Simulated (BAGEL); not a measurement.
# C2H7Al (AlMe2H): HF/3-21G (density fitting with qzvpp-jkfit)

Aim: the energy change on altering one bond length of C2H7Al (AlMe2H) at HF/3-21G (density fitting with qzvpp-jkfit), from 2 runs. 

The calculation is run with BAGEL 1.2.2.

## (1) The molecule

C2H7Al: 10 atoms, total charge 0, spin state singlet. SMILES: `[H][Al]([CH3])[CH3]`. The shape comes from GFN2-xTB, which is rough for such elements, and wasn't checked as a minimum.

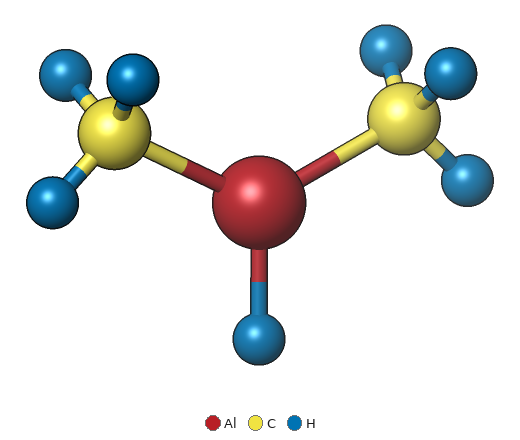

Viewed from a chosen angle; aluminium red, carbon yellow, hydrogen blue.

## (2) A single-point energy at HF/3-21G (density fitting with qzvpp-jkfit)

File job.json:

```json
{ "bagel" : [

{
  "title" : "molecule",
  "basis" : "3-21g",
  "df_basis" : "qzvpp-jkfit",
  "angstrom" : true,
  "geometry" : [
    { "atom" : "Al", "xyz" : [      -0.328150,      -0.559670,      -0.003950 ] },
    { "atom" : "C", "xyz" : [       1.655670,      -0.712600,      -0.001960 ] },
    { "atom" : "H", "xyz" : [       2.116600,      -0.290830,       0.899490 ] },
    { "atom" : "H", "xyz" : [       2.130080,      -0.202200,      -0.848360 ] },
    { "atom" : "H", "xyz" : [       1.972350,      -1.761810,      -0.051500 ] },
    { "atom" : "C", "xyz" : [      -1.428840,       1.097750,       0.002520 ] },
    { "atom" : "H", "xyz" : [      -1.312950,       1.697900,      -0.907600 ] },
    { "atom" : "H", "xyz" : [      -1.192160,       1.769420,       0.836240 ] },
    { "atom" : "H", "xyz" : [      -2.496880,       0.860620,       0.084490 ] },
    { "atom" : "H", "xyz" : [      -1.115730,      -1.898580,      -0.009390 ] }
  ]
},

{ "title" : "hf" },

{ "title" : "print", "file" : "orbitals.molden", "orbitals" : true }

]}
```

The run is started by

```console
$ BAGEL_NUM_THREADS=1 BAGEL job.json > job.out
```

Standard output:

```text
* using 1 threads per process

  ===============================================================
  ===============================================================

  *** Geometry ***

  { "atom" : "Al", "xyz" : [     -0.620114,     -1.057623,     -0.007464 ] },
  { "atom" : "C", "xyz" : [      3.128763,     -1.346619,     -0.003704 ] },
  { "atom" : "H", "xyz" : [      3.999794,     -0.549589,      1.699790 ] },
  { "atom" : "H", "xyz" : [      4.025268,     -0.382103,     -1.603168 ] },
  { "atom" : "H", "xyz" : [      3.727201,     -3.329338,     -0.097321 ] },
  { "atom" : "C", "xyz" : [     -2.700116,      2.074447,      0.004762 ] },
  { "atom" : "H", "xyz" : [     -2.481116,      3.208566,     -1.715115 ] },
  { "atom" : "H", "xyz" : [     -2.252856,      3.343719,      1.580265 ] },
  { "atom" : "H", "xyz" : [     -4.718419,      1.626336,      0.159663 ] },
  { "atom" : "H", "xyz" : [     -2.108424,     -3.587796,     -0.017745 ] },

  Number of auxiliary basis functions:      404

  Since a DF basis is specified, we compute 2- and 3-index integrals:
    o Being stored without compression. Storage requirement is 0.007 GB

  Number of basis functions:       45
  Number of electrons      :       32

    * METHOD: MOLECULE                             0.11

  *** RHF ***

  === Nuclear Repulsion ===
    94.9802290514

      * DIIS with orbital gradients will be used.

  === RHF iteration (3-21g) ===
      0       -319.88114866          0.02339672           0.02
      1       -319.95457587          0.00800844           0.02
      2       -319.96581464          0.00152329           0.02
      3       -319.96637998          0.00010460           0.02
      4       -319.96638711          0.00001715           0.02
      5       -319.96638724          0.00000437           0.02
      6       -319.96638726          0.00000063           0.02
      7       -319.96638726          0.00000010           0.02
      8       -319.96638726          0.00000003           0.02
      9       -319.96638726          0.00000001           0.02
    * SCF iteration converged.

    * Permanent dipole moment:
           (   -0.152005,    -0.258045,    -0.000822) a.u.

    * METHOD: HF                                   0.26

    * METHOD: PRINT                                0.00

  ===============================================================
```

Run time: 0.54 s. Hardware: 1 thread of Arm Neoverse V2, shared host; peak memory 0.083 GiB.

## (3) The distorted shape, same level

File hf.json:

```json
{ "bagel": [

{
  "title": "molecule",
  "basis": "3-21g",
  "df_basis": "qzvpp-jkfit",
  "angstrom": true,
  "geometry": [
    { "atom": "Al", "xyz": [   -0.362915,   -0.739703,    0.269067 ] },
    { "atom": "C", "xyz": [    1.620905,   -0.892633,    0.271057 ] },
    { "atom": "H", "xyz": [    2.081835,   -0.470863,    1.172507 ] },
    { "atom": "H", "xyz": [    2.095315,   -0.382233,   -0.575343 ] },
    { "atom": "H", "xyz": [    1.937585,   -1.941843,    0.221517 ] },
    { "atom": "C", "xyz": [   -1.463605,    0.917717,    0.275537 ] },
    { "atom": "H", "xyz": [   -1.312950,    1.697900,   -0.907600 ] },
    { "atom": "H", "xyz": [   -1.226925,    1.589387,    1.109257 ] },
    { "atom": "H", "xyz": [   -2.531645,    0.680587,    0.357507 ] },
    { "atom": "H", "xyz": [   -1.150495,   -2.078613,    0.263627 ] }
  ]
},
{
  "title": "hf"
},
{
  "title": "print",
  "file": "orbitals.molden",
  "orbitals": true
}

]}
```

The run is started by

```console
$ BAGEL_NUM_THREADS=1 BAGEL hf.json > hf.out
```

Standard output:

```text
* using 1 threads per process

  ===============================================================
  ===============================================================

  *** Geometry ***

  { "atom" : "Al", "xyz" : [     -0.685810,     -1.397836,      0.508463 ] },
  { "atom" : "C", "xyz" : [      3.063067,     -1.686832,      0.512223 ] },
  { "atom" : "H", "xyz" : [      3.934098,     -0.889802,      2.215717 ] },
  { "atom" : "H", "xyz" : [      3.959571,     -0.722316,     -1.087241 ] },
  { "atom" : "H", "xyz" : [      3.661505,     -3.669551,      0.418606 ] },
  { "atom" : "C", "xyz" : [     -2.765813,      1.734234,      0.520689 ] },
  { "atom" : "H", "xyz" : [     -2.481116,      3.208566,     -1.715115 ] },
  { "atom" : "H", "xyz" : [     -2.318552,      3.003506,      2.096192 ] },
  { "atom" : "H", "xyz" : [     -4.784116,      1.286123,      0.675590 ] },
  { "atom" : "H", "xyz" : [     -2.174120,     -3.928009,      0.498183 ] },

  Number of auxiliary basis functions:      404

  Since a DF basis is specified, we compute 2- and 3-index integrals:
    o Being stored without compression. Storage requirement is 0.007 GB

  Number of basis functions:       45
  Number of electrons      :       32

    * METHOD: MOLECULE                             0.11

  *** RHF ***

  === Nuclear Repulsion ===
    93.9559712279

      * DIIS with orbital gradients will be used.

  === RHF iteration (3-21g) ===
      0       -319.84313190          0.02281496           0.02
      1       -319.91394092          0.00808973           0.02
      2       -319.92549998          0.00166536           0.02
      3       -319.92617083          0.00017090           0.02
      4       -319.92618233          0.00007127           0.02
      5       -319.92618381          0.00001235           0.02
      6       -319.92618389          0.00000381           0.02
      7       -319.92618390          0.00000049           0.02
      8       -319.92618390          0.00000015           0.02
      9       -319.92618390          0.00000003           0.02
     10       -319.92618390          0.00000001           0.02
     11       -319.92618390          0.00000000           0.02
    * SCF iteration converged.

    * Permanent dipole moment:
           (   -0.139520,    -0.173807,    -0.126744) a.u.

    * METHOD: HF                                   0.30

    * METHOD: PRINT                                0.00

  ===============================================================
```

Wall time 0.58 s (1 thread of Arm Neoverse V2, shared host); peak memory 0.083 GiB.

## (4) Results

At HF/3-21G (density fitting with qzvpp-jkfit):

```
                                                         quantity          value
                                        first shape: total energy  -319.96639 Eh
                                       first shape: dipole moment         0.76 D
                                         first shape: HOMO energy      -10.76 eV
                                         first shape: LUMO energy        1.85 eV
                                       first shape: HOMO–LUMO gap       12.61 eV
                                    distorted shape: total energy  -319.92618 Eh
                                   distorted shape: dipole moment         0.65 D
                                     distorted shape: HOMO energy      -10.78 eV
                                     distorted shape: LUMO energy        1.79 eV
                                   distorted shape: HOMO–LUMO gap       12.58 eV
energy change with the C6–H7 bond stretched from 1.096 to 1.425 Å       1.094 eV
```

What this shows: With the C6–H7 bond stretched from 1.096 to 1.425 Å the energy rises by 1.09 eV (106 kJ/mol). The first shape isn't relaxed at this level, so the change isn't measured from a minimum.
